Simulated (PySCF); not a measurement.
```xyz
20

C     2.1336    0.9821   -2.4323
N     1.8378    1.2362   -1.0448
Si    1.2135    0.0225    0.0090
O     1.1135    0.6661    1.5070
N    -0.3919   -0.5022   -0.3205
Si   -1.5357   -1.1291    0.8356
N    -2.9565   -1.3946   -0.1132
N    -1.7659   -0.0885    2.1973
H     1.2455    1.0249   -3.0750
H     2.5647   -0.0128   -2.5178
H     2.8600    1.7101   -2.8007
H     1.4920    2.1757   -0.9135
H     2.2021   -1.0588   -0.0145
H     1.8984    1.0811    1.8529
H    -0.5636   -0.7725   -1.2744
H    -1.1361   -2.4220    1.3880
H    -3.2680   -0.6451   -0.7104
H    -3.7476   -1.7769    0.3765
H    -0.9118    0.1527    2.6765
H    -2.2891    0.7618    2.0459
```

Geometry: GFN2-xTB.

Method: PySCF 2.14.0, PBE0/pcSseg-1, SCF density, gas phase, non-relativistic.

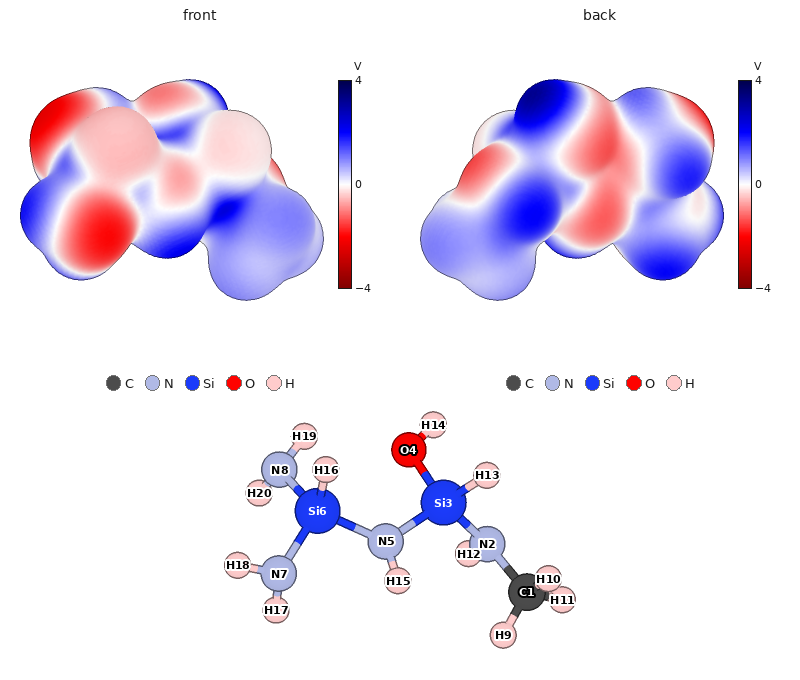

CH12N4OSi2. The molecular electrostatic potential painted on the density surface at 0.004 e/bohr³, seen from the front and from behind; red is negative and blue positive. The bare structure is drawn below in the same view.

> Which sites attract a positive test charge, and which a negative one?

A positive charge is drawn to the negative regions and a negative charge to the positive ones. The most negative region (about −2.1 V) lies over N8, the most positive (about +3.1 V) over H14. N8 is a likely acceptor of a hydrogen bond.

> What dipole moment does the calculation give?

Its dipole moment is 3.08 D.

Cost: the PBE0/pcSseg-1 NMR shielding run behind this (20 atoms in its input) took 55 s of wall time on one thread of Arm Neoverse V1, with a peak memory of 0.93 GiB. The host was shared, so the time is rough.
